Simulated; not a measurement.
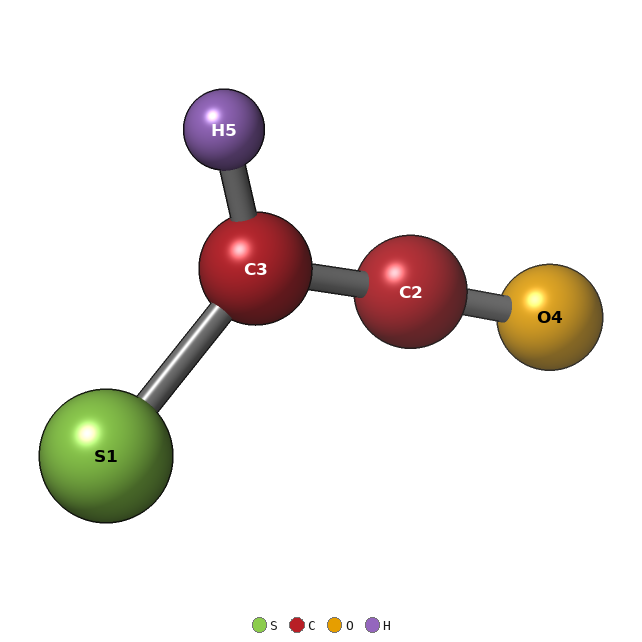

The atoms are numbered. State: charge −1, singlet. The geometry was computed by an optimisation with PBE0-D4/def2-TZVPD. No frequency run is at hand to confirm it as a minimum.

What are the angles C3–C2–O4, S1–C3–C2, S1–C3–H5, C2–C3–H5?

```json
{"angle": "C3–C2–O4", "degrees": "178.4"}
{"angle": "S1–C3–C2", "degrees": "120.9"}
{"angle": "S1–C3–H5", "degrees": "122.5"}
{"angle": "C2–C3–H5", "degrees": "116.6"}
```

Time and hardware: the PBE0-D4/def2-TZVPD run behind this (5 atoms in its input) took 13 s on 2 threads of AMD EPYC 9R45. The host was shared, and the program was a development build.
